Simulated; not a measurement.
# YTl (Pm-3m): phonons along a line and the smearing

Does YTl (Pm-3m) have a Kohn anomaly or a soft branch that a wide smearing hides?

Program: an electronic-structure code. Level of theory: DFT PBEsol, scalar-relativistic, plane waves, PAW; PAW set soft_1. Results are calculated unless marked as measured.

## (1) Starting point

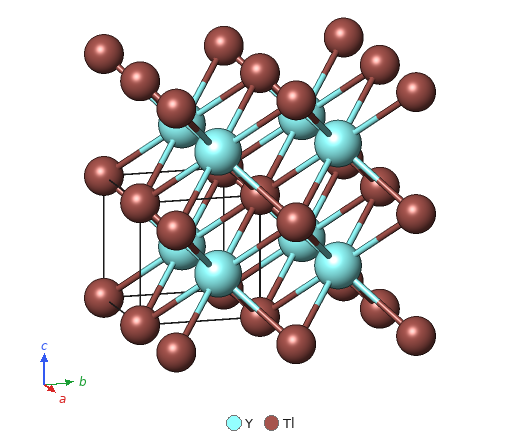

Start, viewed slightly off an axis; yttrium teal, thallium brown. 2×2×2 cells are drawn. Some periodic images of atoms are drawn too.

## (2) Relaxing cell and atoms

The structure is brought to rest under this functional.

input.yaml reads:

```yaml
crystal:
  lattice:
    - [3.751, 0.0, 0.0]
    - [0.0, 3.751, 0.0]
    - [0.0, 0.0, 3.751]
  atoms:
    - { symbol: "Y", position: [0.5, 0.5, 0.5] }
    - { symbol: Tl, position: [0.0, 0.0, 0.0] }
kpoints:
  mp_grid: { grid: [8, 8, 8] }
hamiltonian:
  xc: pbesol
  pseudopotentials: { kind: paw, paw: { folder: soft_1 }, xc_functional: pbe }
scf:
  occupations: { method: gaussian, width: 0.1 }
output:
  forces: true
  stress: true
  eigenvalues: true
relax:
  adjacent_minimum: "off"
  f_tol: 0.005
  max_steps: 80
  cell: { stress_tol: 0.05 }
```

Command:

```
$ dft run input.yaml --threads 4 --pin off --max-ram 12288MiB --backend cpu --events-out ev --progress --plain --runs-dir out
```

Numbers of over 12 decimals in the logs are rounded to 6 here.

The log of the run:

```text
[the first part of the log is left out]
  E_xc         = -362.458792
  E_vxc        = -329.777693  (∫ρ·V_xc dr)
  E_paw        = -12802.456956  (= ΣΔE_a)
  E_vpaw       = -280.897835  (= ΣTr[D̂ρ^β])
  E_aug_tail   = -0.000020  (compensation charges beyond the density's cutoff)
  E_ewald      = -2028.250441
  E_core_change = 0.187106  (= ΣΔE_core)
  E_smearing   = -0.007177  (= −TS)
  E_closure    = 0.000000  (closes the sum)
  Σ components = -15093.703923   (vs F -15093.703923, Δ=0.00e0)
--- Forces (eV/Å), atoms counted from 1 ---
  atom   1  Y     -0.00000000     0.00000000    -0.00000000
  atom   2  Tl     0.00000000     0.00000000    -0.00000000
  max |Σ_I F_I| component: 2.89e-30 eV/Å
--- Stress (GPa, compression-positive) ---
       -0.009787      -0.000000       0.000000
        0.000000      -0.009787       0.000000
        0.000000       0.000000      -0.009787
  P = ⅓ Tr σ = -0.0098 GPa (-0.098 kbar)
--- Band table (eV; the first three rows and the last of 35) ---
  k-point 0: bands = ["-30.6059", "-10.5508", "-10.5508", "-10.5508", "0.5566", "0.5566", "0.8130", "0.8130", "0.8130", "3.1740", "12.1483", "12.1483", "15.4068", "15.4068", "15.4068", "15.8673"]
  k-point 1: bands = ["-30.6038", "-10.5872", "-10.5486", "-10.5486", "0.5633", "0.6000", "0.8046", "0.8046", "0.8162", "3.3748", "11.8683", "12.1654", "14.4967", "14.4967", "14.6894", "15.8494"]
  k-point 2: bands = ["-30.5987", "-10.6738", "-10.5431", "-10.5431", "0.5797", "0.7031", "0.7847", "0.7847", "0.8241", "3.9530", "10.5765", "12.2086", "13.6333", "13.6333", "14.8252", "15.8063"]
  k-point 34: bands = ["-30.5650", "-10.7285", "-10.7285", "-10.7285", "0.6700", "0.6700", "0.6700", "1.0537", "1.0537", "7.9592", "9.7166", "9.7166", "9.7166", "16.6046", "16.6046", "16.6046"]
--- Relaxed structure (3 steps of the walk, 3 accepted, 1 SCFs on fresh bases) ---
  F+E_penalty+E_count = -15093.70392252 eV   max|allowed force component| = 1.643e-30 eV/Å   (the final SCF, on the basis selected at the relaxed cell)
  cell:  # Å, volume = 52.1025 Å³
    - [3.734961, 0, 0]
    - [0, 3.734961, 0.0]
    - [0, 0.0, 3.734961]
  atoms:
    - { symbol: Y, position: [0.5, 0.5, 0.5] }
    - { symbol: Tl, position: [0, 0, 0] }
```

Elapsed: 1.4 s, on 4 threads of Intel Xeon 6975P-C (Granite Rapids), shared host; peak memory 0.42 GiB.

Relaxation path:

```csv
step,energy less that of the first step (eV),largest force component (eV/Å),pressure (GPa),volume (Å³)
1,0.0000,0.0000,-0.83,52.78
2,-0.0014,0.0000,0.43,51.76
3,-0.0018,0.0000,-0.01,52.10
4,-0.0018,0.0000,-0.01,52.10
```

The log counts 1 steps on a newly chosen plane-wave basis, not all of them marked here; energy and pressure can jump at such steps.

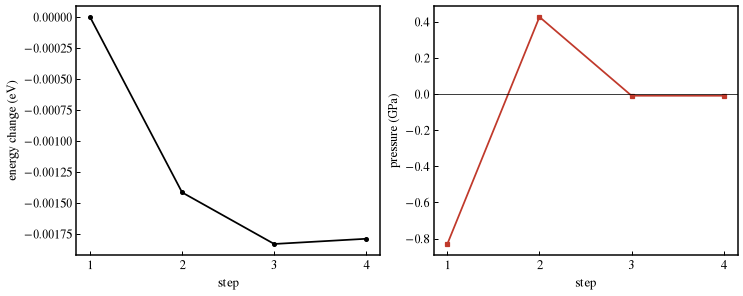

Energy and pressure along the relaxation.

```csv
"conventional cell, symmetrised",before,after,change
a (Å),3.751,3.735,-0.4 %
b (Å),3.751,3.735,-0.4 %
c (Å),3.751,3.735,-0.4 %
volume (Å³/atom),26.39,26.05,-1.3 %
```

Final coordinates:

```xyz
2
Lattice="3.7350 0.0000 0.0000 0.0000 3.7350 0.0000 0.0000 0.0000 3.7350" Properties=species:S:1:pos:R:3 pbc="T T T"
Y     1.8675    1.8675    1.8675
Tl    0.0000    0.0000    0.0000
```

This step gave:

```
pressure          : -0.009787 GPa
volume per atom   : 26.05 Å³/atom
metallic on mesh  : yes
gap on the k-mesh : 0 eV
```

The largest force is now zero by symmetry and the largest stress component 0.0098 GPa, small enough for phonons.

## (3) Phonons along a line: Fermi–Dirac smearing of 0.1 eV

Each wavevector is solved by itself, so no interpolation smooths a dip of the branch.

input.yaml reads:

```yaml
crystal:
  lattice:
    - [3.734961435, 0.0, 0.0]
    - [0.0, 3.734961435, 0.0]
    - [0.0, 0.0, 3.734961435]
  atoms:
    - { symbol: "Y", position: [0.5, 0.5, 0.5] }
    - { symbol: Tl, position: [0.0, 0.0, 0.0] }
kpoints:
  mp_grid: { grid: [16, 16, 16] }
hamiltonian:
  xc: pbesol
  pseudopotentials: { kind: paw, paw: { folder: soft_1 }, xc_functional: pbe }
scf:
  occupations: { method: fermi_dirac, width: 0.1 }
output:
  eigenvalues: true
phonons:
  method: dfpt
  qpoints:
    - [0, 0, 0]
    - [0.0, 0.0625, 0.0]
    - [0.0, 0.1875, 0.0]
    - [0.0, 0.3125, 0.0]
    - [0.0, 0.4375, 0.0]
```

The log of the run:

```text
[...]
Crystal: 2 atoms, lattice volume = 52.102 Å³
Basis set: ecut = 420 eV, 1021 PW (Γ), exchange–correlation on 50×50×50 points (8 copies of the dense FFT grid, shifted against one another)
Bands: 16, of which v1, the nominal top of the filled ones, is band 12 counted from 1 (11 counted from 0)
Symmetry: 48 space group operations
k-points: 165 of 4096
[...]
SCF iter   1: F=—  HF=-15094.113185 eV  |F-HF|=—  |Δ(HF+E_count)|=         —  Δρ=3.71e-2  dr2=1.14e0  ethr=3.10e-3  ⟨swp⟩=5.2  Hψ=11619  notcnv=0
[...]
SCF iter   9: F=-15093.710432 eV  HF=-15093.710432 eV  |F-HF|=1.82e-12  |Δ(HF+E_count)|=  9.64e-11  Δρ=1.16e-7  dr2=6.32e-12  ethr=1.00e-12  ⟨swp⟩=5.0  Hψ=11248  notcnv=0
SCF 1 converged in 9 iterations: F = -15093.710432 eV  dr2 = 6.32e-12
[...]
NSCF: frozen V_eff on 165 k-points
[...]
DFPT response loops at q = (0, 0, 0) (fractional): preconditioner auto → Kerker (q_TF=auto, 2.398 Å⁻¹) (partly filled bands, converged f_vac=0.000); β = 1.00, the filter's whole step (`scf.mixing.beta` (0.50) is not read by the response loops under this deck's `scf.mixing.preconditioner`; to damp them name `kerker` or `kerker_dos`, under which they read `scf.mixing.beta`, and type it under 1.00, their step now; both keys bind the ground state too); Broyden in place of MSR1
[...]
SCF converged after 9 iterations
Free energy (F): -15093.710432 eV
[...]
Internal energy: -15093.665229 eV  (E = F + TS)
E sigma→0 (E₀):  -15093.687830 eV
Entropy (-TS):   -0.045203 eV (-22.602 meV/atom)
Fermi energy:    12.283079 eV
[...]
--- Band table (eV; the first three rows and the last of 165) ---
  k-point 0: bands = [... 8 lower, 0.8310, 3.1811, 12.1412, 12.1412, 15.4118, 15.4118, 15.4118, 15.8554]
  k-point 1: bands = [... 8 lower, 0.8319, 3.2317, 12.0909, 12.1455, 15.0089, 15.0089, 15.1242, 15.8507]
  k-point 2: bands = [... 8 lower, 0.8343, 3.3820, 11.8640, 12.1581, 14.4940, 14.4940, 14.6906, 15.8374]
  k-point 164: bands = [... 8 lower, 1.0718, 7.9723, 9.7172, 9.7172, 9.7172, 16.6023, 16.6023, 16.6023]
--- Phonons (Γ-DFPT): 2 representative perturbations + reference (Σ response iterations 6) ---
  ASR residual: 4.535e-4 → 0.000e0 eV/Å²; symmetrization residual: 6.487e-7 eV/Å²
  ASR residual per site (eV/Å²): 4.54e-4 4.49e-5
  Γ frequencies (cm⁻¹): 0.00 0.00 0.00 104.07 104.07 104.07
  non-analytic LO–TO correction: not included (Born effective charges unavailable; polar crystals: no LO–TO splitting at Γ)
--- Phonons (arbitrary-q DFPT): 5 explicit q-points ---
  q = [0, 0, 0] (of the zone-centre solve; hermiticity 5.26e-7, symmetrization 1.58e-12): -0.00 0.00 0.00 104.07 104.07 104.07
  q = [0, 0.0625, 0] (4 solved perturbations in 4032 linear systems a pass and spin channel, the states on 1296 of 4096 k-point pairs; hermiticity 1.46e-6, symmetrization 1.82e-11): 11.04 11.04 15.51 103.77 103.77 106.23
[...]
sum rule: each row above includes the acoustic sum rule's correction from the zone centre's row sums; it moved no ω² by more than (1.18 cm⁻¹)²
```

Elapsed: 2.7 min, on 4 threads; peak memory 2.6 GiB; 10 min of CPU time.

Reading the cycles: dr2 is the Hartree energy of the density residual (eV), the measure of convergence; HF is the Harris–Foulkes estimate of the energy, which meets the free energy F at convergence.

Each wavevector solved by linear response. Frequency against |q| along the line:

```csv
|q| along the line (Å⁻¹),mode 1 = mode 2 (cm⁻¹),mode 3 (cm⁻¹),mode 4 = mode 5 (cm⁻¹),mode 6 (cm⁻¹)
0.000,0,0,104,104
0.105,11.0,15.5,104,106
0.315,31.9,43.6,102,120
0.526,47.7,66.7,100,136
0.736,56.1,82.9,98.9,144
```

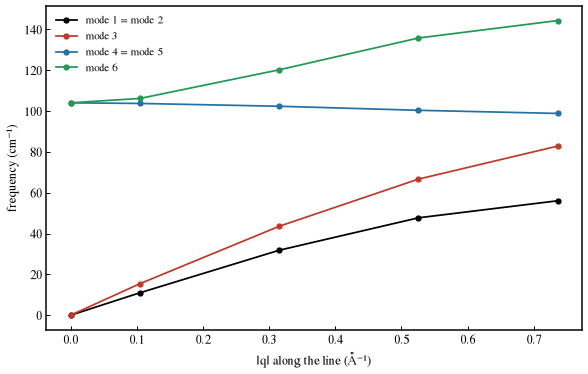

Frequency against |q| along the line.

## (4) Wavevectors along a line: Fermi–Dirac smearing of 0.25 eV

The smearing blurs the Fermi surface that screens the phonons; a Fermi–Dirac width is an electronic temperature.

Changes to input.yaml since step 3:

```diff
@@ -14,3 +14,3 @@
 scf:
-  occupations: { method: fermi_dirac, width: 0.1 }
+  occupations: { method: fermi_dirac, width: 0.25 }
 output:
```

Wider smearing eases the sum over k-points of a metal but moves the result away from its zero-temperature value.

The log of the run:

```text
band count auto-derived: 17 (N_el = 24.0; filled up to band 12; 16 by the electrons, moments and atoms)
[...]
Crystal: 2 atoms, lattice volume = 52.102 Å³
Basis set: ecut = 420 eV, 1021 PW (Γ), exchange–correlation on 50×50×50 points (8 copies of the dense FFT grid, shifted against one another)
Bands: 17, of which v1, the nominal top of the filled ones, is band 12 counted from 1 (11 counted from 0)
Symmetry: 48 space group operations
k-points: 165 of 4096
[...]
SCF iter   1: F=—  HF=-15094.244692 eV  |F-HF|=—  |Δ(HF+E_count)|=         —  Δρ=3.71e-2  dr2=1.15e0  ethr=3.10e-3  ⟨swp⟩=5.0  Hψ=11943  notcnv=0
[...]
SCF iter   9: F=-15093.836681 eV  HF=-15093.836681 eV  |F-HF|=7.28e-12  |Δ(HF+E_count)|=  9.46e-11  Δρ=1.05e-7  dr2=4.80e-12  ethr=1.00e-12  ⟨swp⟩=5.0  Hψ=11598  notcnv=0
SCF 1 converged in 9 iterations: F = -15093.836681 eV  dr2 = 4.80e-12
[...]
SCF converged after 9 iterations
Free energy (F): -15093.836681 eV
[...]
Internal energy: -15093.521689 eV  (E = F + TS)
E sigma→0 (E₀):  -15093.679185 eV
Entropy (-TS):   -0.314993 eV (-157.496 meV/atom)
Fermi energy:    12.280667 eV
[...]
--- Band table (eV; the first three rows and the last of 165) ---
  k-point 0: bands = [... 8 lower, 0.8177, 3.1754, 12.1528, 12.1528, 15.4082, 15.4082, 15.4082, 15.8746, ... 1 higher]
  k-point 1: bands = [... 8 lower, 0.8186, 3.2260, 12.1018, 12.1572, 15.0131, 15.0131, 15.1220, 15.8699, ... 1 higher]
  k-point 2: bands = [... 8 lower, 0.8210, 3.3762, 11.8720, 12.1700, 14.5004, 14.5004, 14.6921, 15.8567, ... 1 higher]
  k-point 164: bands = [... 8 lower, 1.0565, 7.9613, 9.7184, 9.7184, 9.7184, 16.6065, 16.6065, 16.6065, ... 1 higher]
[...]
ASR residual: 2.069e-3 → 0.000e0 eV/Å²; symmetrization residual: 6.170e-6 eV/Å²
  ASR residual per site (eV/Å²): 2.07e-3 1.02e-4
  Γ frequencies (cm⁻¹): 0.00 0.00 0.00 109.37 109.37 109.37
[...]
--- Phonons (arbitrary-q DFPT): 5 explicit q-points ---
[...]
```

Wall time 2.9 min (4 threads); peak memory 2.9 GiB.

Each wavevector solved by linear response. The frequency by |q| along the line:

```csv
|q| along the line (Å⁻¹),mode 1 = mode 2 (cm⁻¹),mode 3 (cm⁻¹),mode 4 = mode 5 (cm⁻¹),mode 6 (cm⁻¹)
0.000,0,0,109,109
0.105,10.4,14.9,109,111
0.315,30.6,42.7,106,120
0.526,47.6,65.9,102,132
0.736,58.1,81.1,97.1,139
```

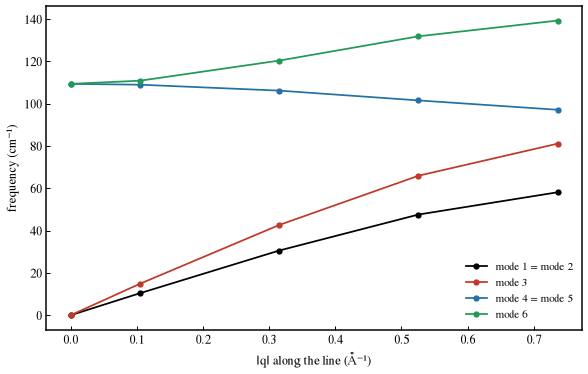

Frequency, plotted against |q| along the line.

Against step 3 (now smearing width 0.25 eV), the free energy moves by -63.1 meV an atom.

## (5) Wavevectors along a line: Fermi–Dirac smearing of 0.04 eV

The smearing blurs the Fermi surface that screens the phonons; a Fermi–Dirac width is an electronic temperature.

Changes to input.yaml since step 4:

```diff
@@ -14,3 +14,3 @@
 scf:
-  occupations: { method: fermi_dirac, width: 0.25 }
+  occupations: { method: fermi_dirac, width: 0.04 }
 output:
```

Narrower smearing comes nearer the zero-temperature value but asks more of the mesh.

The log of the run:

```text
[...]
Crystal: 2 atoms, lattice volume = 52.102 Å³
Basis set: ecut = 420 eV, 1021 PW (Γ), exchange–correlation on 50×50×50 points (8 copies of the dense FFT grid, shifted against one another)
Bands: 16, of which v1, the nominal top of the filled ones, is band 12 counted from 1 (11 counted from 0)
Symmetry: 48 space group operations
k-points: 165 of 4096
[...]
SCF iter   1: F=—  HF=-15094.095783 eV  |F-HF|=—  |Δ(HF+E_count)|=         —  Δρ=3.72e-2  dr2=1.15e0  ethr=3.10e-3  ⟨swp⟩=5.9  Hψ=11928  notcnv=0
[...]
SCF iter  10: F=-15093.690250 eV  HF=-15093.690250 eV  |F-HF|=3.64e-12  |Δ(HF+E_count)|=  1.27e-11  Δρ=2.71e-8  dr2=4.52e-13  ethr=1.00e-12  ⟨swp⟩=5.0  Hψ=10620  notcnv=0
SCF 1 converged in 10 iterations: F = -15093.690250 eV  dr2 = 4.52e-13
[...]
SCF converged after 10 iterations
Free energy (F): -15093.690250 eV
[...]
Internal energy: -15093.681338 eV  (E = F + TS)
E sigma→0 (E₀):  -15093.685794 eV
Entropy (-TS):   -0.008913 eV (-4.456 meV/atom)
Fermi energy:    12.257905 eV
[...]
--- Band table (eV; the first three rows and the last of 165) ---
  k-point 0: bands = [... 8 lower, 0.8333, 3.1820, 12.1402, 12.1402, 15.4124, 15.4124, 15.4124, 15.8538]
  k-point 1: bands = [... 8 lower, 0.8342, 3.2325, 12.0901, 12.1446, 15.0088, 15.0088, 15.1247, 15.8492]
  k-point 2: bands = [... 8 lower, 0.8366, 3.3828, 11.8635, 12.1572, 14.4937, 14.4937, 14.6907, 15.8359]
  k-point 164: bands = [... 8 lower, 1.0747, 7.9739, 9.7172, 9.7172, 9.7172, 16.6021, 16.6021, 16.6021]
[...]
ASR residual: 1.387e-4 → 0.000e0 eV/Å²; symmetrization residual: 1.397e-7 eV/Å²
  ASR residual per site (eV/Å²): 1.39e-4 6.46e-7
  Γ frequencies (cm⁻¹): 0.00 0.00 0.00 102.20 102.20 102.20
[...]
--- Phonons (arbitrary-q DFPT): 5 explicit q-points ---
[...]
```

It took 2.6 min on 4 threads; peak memory 2.6 GiB.

(Part 1 of 2 ends here.)

[Logs are printed without paths, hosts, clocks, repeated set-up lines and the standing remarks that a program may print on its own settings, such as how far it seeks lower states.]

[Hosts, paths, dates, database ids (printed as entryN), source tags and the programs' standing remarks are cut or masked in the printed files.]
